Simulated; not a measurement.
**Geometry relaxation of Ga₃N (part 2 of 2)**

Ga₃N (4 atoms in the cell); DFT PBE, scalar-relativistic, plane waves, PAW, no spin polarisation; cutoff 420 eV, 10×10×1 k-mesh, Gaussian smearing of 0.1 eV. The structure was made by a generator, so it may or may not be a known phase.

Geometry of the input (Å; fractional positions):
```
4.7922  0.0000  0.0000
0.0000  4.7922  0.0000
0.0000  0.0000  23.8000
Ga 0.0000  0.5000  0.2941
Ga 0.5000  0.0000  0.2941
Ga 0.5000  0.5000  0.2941
N  0.0000  0.0000  0.2941
```

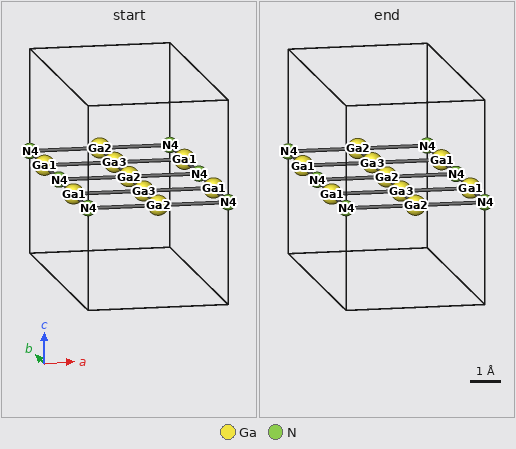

*Before (left) and after (right) the relaxation, at one scale (ball-and-stick view of the 1 × 2 repeat of the cell, with the vacuum cut short, seen slightly off an axis).*

No atom moves by more than 0.005 Å relative to the cell. In the plane the drawn cell goes a 4.792 → 4.750 Å (−0.9 %), b 9.584 → 9.500 Å (−0.9 %). Among the contacts that change: Ga1–N4 2.396 → 2.375 Å, Ga1–Ga3 2.396 → 2.375 Å. After 2 geometry steps the energy has fallen by 2.2 meV per atom. All forces vanish by symmetry, so only the cell relaxes. A last SCF at the same geometry on a re-selected plane-wave basis shifts the energy by +0.3 meV per atom. (Atoms are counted from 1 in the order of the input.)

```
basis re-selected at this cell: Δ(F+E_penalty+E_count) = +1.146e-3 eV, ΔP = -0.007 N/m vs the last step (what re-selecting the basis moved, of the pressure what is left beyond the Pulay correction that the steps carried, after the strain that the cell walked since its last selection, with what the two solves' SCF thresholds leave and, on support functions, any second-order correction that the steps lacked; it is no measure of the basis error at this ecutwfc). The dense FFT grid was sized anew with the basis: this SCF ran on 32×32×160 points, the steps before it on 36×36×160, so part of this shift can come from that change (see relax.cell in the input reference). This SCF's stress stands 2.50e-3 N/m from its target on what of the cell is left free (relax.cell.stress_2d_tol is 2.00e-2 N/m) and its largest allowed force component is 2.13e-29 eV/Å (relax.f_tol is 1.00e-2 eV/Å): within both
SCF converged after 8 iterations
Free energy (F): -11728.571556 eV
Harris-Foulkes:  -11728.571556 eV  (|F-HF|=3.82e-11)
Internal energy: -11728.552105 eV  (E = F + TS)
E sigma→0 (E₀):  -11728.561831 eV
Entropy (-TS):   -0.019452 eV (-4.863 meV/atom)
Fermi energy:    -4.284014 eV
--- Per-component energies (eV) ---
  E_band       = -702.185446
  E_kinetic    = 465.688334
  E_local      = -47684.874063  (includes V_loc(G=0)·N_el)
  E_nonlocal   = 1312.710813
  E_hartree    = 23341.395273
  E_xc         = -264.681799
  E_vxc        = -245.824575  (∫ρ·V_xc dr)
  E_paw        = -6081.516735  (= ΣΔE_a)
  E_vpaw       = -1232.676249  (= ΣTr[D̂ρ^β])
  E_aug_tail   = -0.000297  (compensation charges beyond the density's cutoff)
  E_ewald      = 17182.726369
  E_smearing   = -0.019452  (= −TS)
  E_closure    = -0.000000  (closes the sum)
  Σ components = -11728.571556   (vs F -11728.571556, Δ=0.00e0)
--- Forces (eV/Å), atoms counted from 1 ---
  atom   1  Ga     0.00000000     0.00000000     0.00000000
  atom   2  Ga    -0.00000000     0.00000000     0.00000000
  atom   3  Ga     0.00000000     0.00000000     0.00000000
  atom   4  N      0.00000000     0.00000000     0.00000000
  max |Σ_I F_I| component: 1.58e-29 eV/Å
--- 2D stress c σ (N/m, compression-positive) ---
        0.002503       0.000000       0.000000
        0.000000       0.002503       0.000000
        0.000000       0.000000       0.000000
  P = ½ c Tr σ = 0.0025 N/m
--- Band table (eV; the first three rows and the last of 21) ---
  k-point 0: bands = ["-19.8756", "-19.7129", "-19.5202", "-19.4754", "-19.4754", "-19.2490", "-18.9919", "-18.9871", "-18.9871", "-18.9388", "-18.9332", "-18.9332", "-18.8801", "-18.7862", "-18.5707", "-17.0347", "-11.9602", "-8.0184", "-8.0184", "-7.2515", "-6.6277", "-4.3494", "-4.3494", "-3.7345", "-2.3645", "-0.8337", "-0.5883"]
  k-point 1: bands = ["-19.8635", "-19.7004", "-19.5123", "-19.4751", "-19.4658", "-19.2375", "-18.9941", "-18.9876", "-18.9873", "-18.9446", "-18.9440", "-18.9332", "-18.8846", "-18.7918", "-18.5872", "-17.0273", "-12.0248", "-8.4582", "-7.9617", "-6.6053", "-6.5700", "-4.7723", "-4.4682", "-3.7662", "-1.8137 (-1.8137°)", "-0.7728", "-0.7429"]
  k-point 2: bands = ["-19.8382", "-19.6552", "-19.4905", "-19.4744", "-19.4386", "-19.2062", "-19.0026", "-18.9905", "-18.9879", "-18.9727", "-18.9636", "-18.9334", "-18.8993", "-18.8045", "-18.6306", "-17.0070", "-12.2021", "-8.9117", "-7.7971", "-6.4017", "-5.7160", "-5.3068", "-4.7875", "-3.8841", "-1.1584 (-1.1584°)", "-0.8957", "-0.3301"]
  k-point 20: bands = ["-19.4166", "-19.3878", "-19.3355", "-19.3355", "-19.3090", "-19.1609", "-19.1609", "-19.1093", "-19.0613", "-19.0121", "-18.9987", "-18.9987", "-18.9724", "-18.9455", "-18.9455", "-16.9358", "-11.3350", "-10.8960", "-10.8960", "-5.2235", "-3.6496", "-3.6496", "-3.1104", "-2.5867", "-2.5867", "-1.0757", "1.5155"]
  ° read free of the cell's end (the report's vacuum.weakly_bound_levels)
--- Relaxed structure (3 steps of the walk, 3 accepted, 1 SCFs on fresh bases) ---
  F+E_penalty+E_count = -11728.57155642 eV   max|allowed force component| = 2.130e-29 eV/Å   (the final SCF, on the basis selected at the relaxed cell)
  cell:  # Å, volume = 537.0259 Å³
    - [4.7501696703579785, 0.0, 0.0]
    - [0.0, 4.7501696703579785, 0.0]
    - [0.0, 0.0, 23.8]
  atoms:
    - { symbol: Ga, position: [-7.553458738344021e-37, 0.5, 0.29411764710000005] }
    - { symbol: Ga, position: [0.5, 1.9623355365009216e-38, 0.29411764710000005] }
    - { symbol: Ga, position: [0.5, 0.5, 0.29411764710000005] }
    - { symbol: N, position: [7.752758441063222e-37, -1.3736348750937532e-37, 0.29411764710000005] }
```

## Trajectory as extended XYZ (Å, eV, eV/Å), 4 frames, from step=1 to step=4
```
4
Lattice="4.7922 0.0000 0.0000 0.0000 4.7922 0.0000 0.0000 0.0000 23.8000" Properties=species:S:1:pos:R:3:forces:R:3 step=1 energy=-11728.56384
Ga    0.0000    2.3961    7.0000    0.0000   0.0000   0.0000
Ga    2.3961    0.0000    7.0000    0.0000   0.0000   0.0000
Ga    2.3961    2.3961    7.0000    0.0000   0.0000   0.0000
N     0.0000    0.0000    7.0000    0.0000   0.0000   0.0000
4
Lattice="4.7727 0.0000 0.0000 0.0000 4.7727 0.0000 0.0000 0.0000 23.8000" Properties=species:S:1:pos:R:3:forces:R:3 step=2 energy=-11728.56989
Ga    0.0000    2.3863    7.0000    0.0000   0.0000   0.0000
Ga    2.3863    0.0000    7.0000    0.0000   0.0000   0.0000
Ga    2.3863    2.3863    7.0000    0.0000   0.0000   0.0000
N     0.0000    0.0000    7.0000    0.0000   0.0000   0.0000
4
Lattice="4.7502 0.0000 0.0000 0.0000 4.7502 0.0000 0.0000 0.0000 23.8000" Properties=species:S:1:pos:R:3:forces:R:3 step=3 energy=-11728.57270
Ga    0.0000    2.3751    7.0000    0.0000   0.0000   0.0000
Ga    2.3751    0.0000    7.0000    0.0000   0.0000   0.0000
Ga    2.3751    2.3751    7.0000    0.0000   0.0000   0.0000
N     0.0000    0.0000    7.0000    0.0000   0.0000   0.0000
4
Lattice="4.7502 0.0000 0.0000 0.0000 4.7502 0.0000 0.0000 0.0000 23.8000" Properties=species:S:1:pos:R:3:forces:R:3 step=4 energy=-11728.57156
Ga    0.0000    2.3751    7.0000    0.0000   0.0000   0.0000
Ga    2.3751    0.0000    7.0000    0.0000   0.0000   0.0000
Ga    2.3751    2.3751    7.0000    0.0000   0.0000   0.0000
N     0.0000    0.0000    7.0000    0.0000   0.0000   0.0000
```

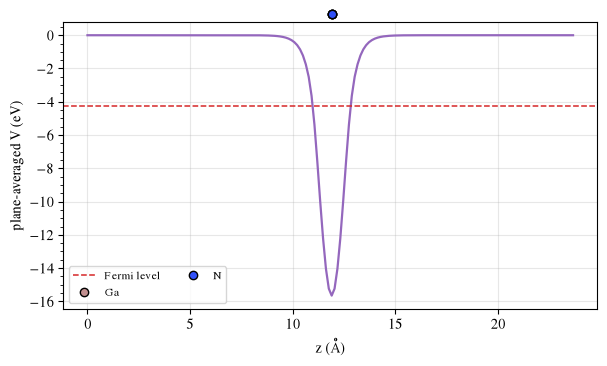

*Plane average of the electrostatic potential energy of an electron across the slab. Circles mark the heights of the atoms.*

The potential is flat in the vacuum, 4.28 eV above the Fermi level; this is the work function, the same on both faces. The outermost nuclei are 0.0 Å apart, in 1 atomic plane; the rest of the cell's height, 23.8 Å, is vacuum. The plotted fields are those of the smooth pseudo-waves, so they aren't physical inside the PAW spheres.

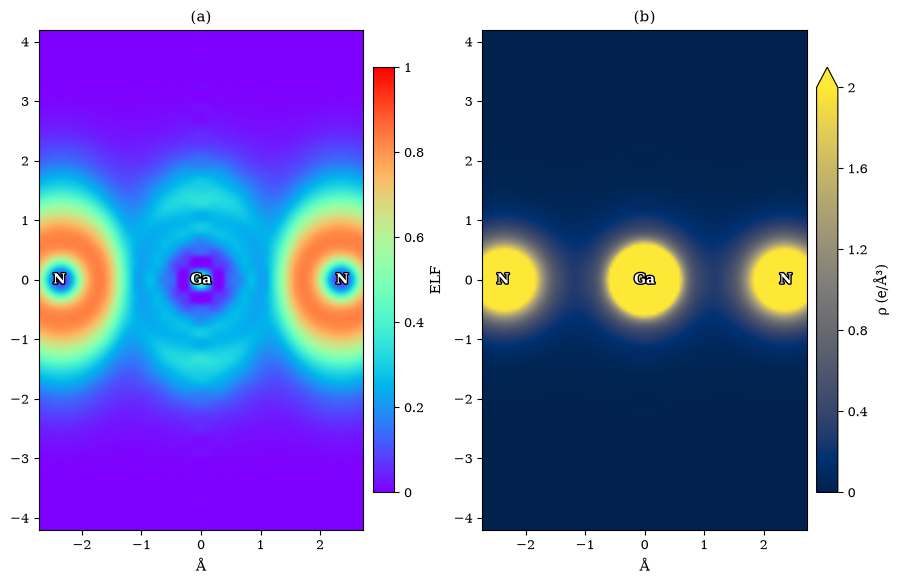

*(a) electron localisation function; (b) valence charge density (pseudo) on the (100) plane of the calculation cell, a cut from vacuum to vacuum.*

Atoms in the plane: Ga and N. Ga–N (2.38 Å): the density is about 0.3 e/Å³ at the midpoint; the ELF peaks at about 0.85 in the valence shell of N, 0.7 Å from its nucleus, and drops to about 0.20 between the two atoms; a polar contact without a shared pair, in a metal. The density dies away to nearly zero in the vacuum. The strong features right at Ga lie inside the PAW spheres (semicore, d or f shells) and say nothing about bonding.

## Key numbers

```csv
quantity,value
outcome,converged
electrons treated,44
free energy,−11728.5716 eV
Fermi energy,−4.284 eV
gap on the k-point mesh,none (metallic)
final volume,537.03 Å³
largest force (length of the vector) at the end,under 0.001 eV/Å
wall time,1.7 min
peak memory,0.73 GiB
```

Hardware: one thread of Arm Neoverse V1. The host was shared with other jobs. The program was a development build.
